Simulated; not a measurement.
# BFH5P: the cost of one run

All numbers below are computed with an electronic-structure code (RKS r2SCAN-D4/6-31G*).

## (1) The structure to begin with

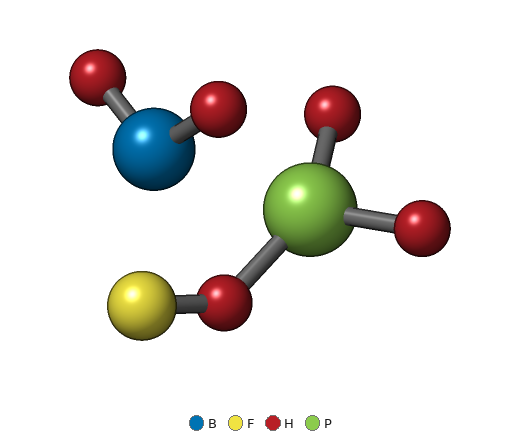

The starting structure, seen from a chosen angle (boron blue, fluorine yellow, hydrogen red, phosphorus green).

As a file:

```xyz
8

B     0.0000    0.0000    0.0000
F     0.0000    0.0000    1.6700
H     1.0305    0.0000   -0.5950
H    -1.0305    0.0000   -0.5950
P     0.0924   -2.0952    0.6969
H    -0.6759   -2.9172   -0.1694
H     1.4420   -2.5368    0.6936
H     0.0470   -1.0662    1.6663
```

## (2) A restrained relaxation towards end A

Springs on the bonds that form and break draw the guess towards this end; the thresholds are loose.

input.yaml

```yaml
crystal:
  periodic: [false, false, false]
  atoms:
    - { symbol: B, position_ang: [0.0, 0.0, 0.0] }
    - { symbol: F, position_ang: [0.0, 0.0, 1.67] }
    - { symbol: H, position_ang: [1.0305, 0.0, -0.595] }
    - { symbol: H, position_ang: [-1.0305, 0.0, -0.595] }
    - { symbol: P, position_ang: [0.0924, -2.0952, 0.6969] }
    - { symbol: H, position_ang: [-0.6759, -2.9172, -0.1694] }
    - { symbol: H, position_ang: [1.442, -2.5368, 0.6936] }
    - { symbol: H, position_ang: [0.047, -1.0662, 1.6663] }
basis:
  gaussian: { orbitals: "6-31G*" }
hamiltonian:
  xc: r2scan
  dispersion: d4
relax:
  f_tol: 0.15
  max_steps: 25
  restrain:
    - { distance: [0, 4], at: 3.11, k: 30.0 }
    - { distance: [7, 1], at: 2.12, k: 30.0 }
    - { distance: [0, 1], at: 1.32, k: 30.0 }
    - { distance: [7, 4], at: 1.42, k: 30.0 }
output:
  orbitals: {}
```

Run with:

```
$ dft run input.yaml --threads 1 --pin off --max-ram 2048MiB --backend cpu --events-out ev --progress --plain --runs-dir out
```

Q: Estimate wall time and peak memory on 1 thread of Arm Neoverse V1, shared host.

About 27 s, with a peak of 0.13 GiB.
